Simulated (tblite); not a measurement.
```xyz
14
charge 0, multiplicity 1
O     2.8510    1.3689   -0.3332
C     2.3053    0.3437   -0.0750
Cl    3.2959   -1.0784    0.2947
C     0.8601    0.1066   -0.0234
C     0.2885   -1.1281    0.2848
C    -1.0845   -1.2692    0.3123
C    -1.8789   -0.1690    0.0301
F    -3.2129   -0.3075    0.0577
C    -1.3375    1.0692   -0.2794
C     0.0348    1.2014   -0.3049
H     0.9210   -1.9740    0.5018
H    -1.5463   -2.2148    0.5479
H    -1.9896    1.9010   -0.4935
H     0.4925    2.1496   -0.5421
```

Describe the molecule in this file.

It has 14 atoms: 7 carbon, 4 hydrogen, 1 chlorine, 1 fluorine and 1 oxygen (C₇H₄ClFO). SMILES: `O=C(Cl)c1ccc(F)cc1`. Independent rings (smallest set): 1 of 6 members, 1 of them aromatic. Among its groups: C–F bond, C–Cl bond. This geometry has Cs symmetry. All atoms lie on one plane. Coordination: 7 C trigonal planar.

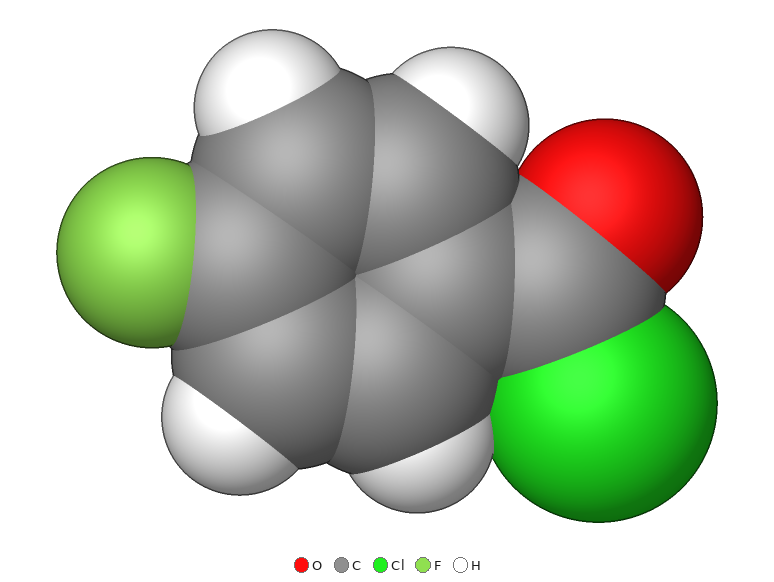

Source: calculation with tblite.

The GFN2-xTB harmonic vibrations run behind this (14 atoms in its input) took 0.54 s (wall time) on one thread of Arm Neoverse V1, with a peak memory of 0.18 GiB. The host was shared with other jobs.
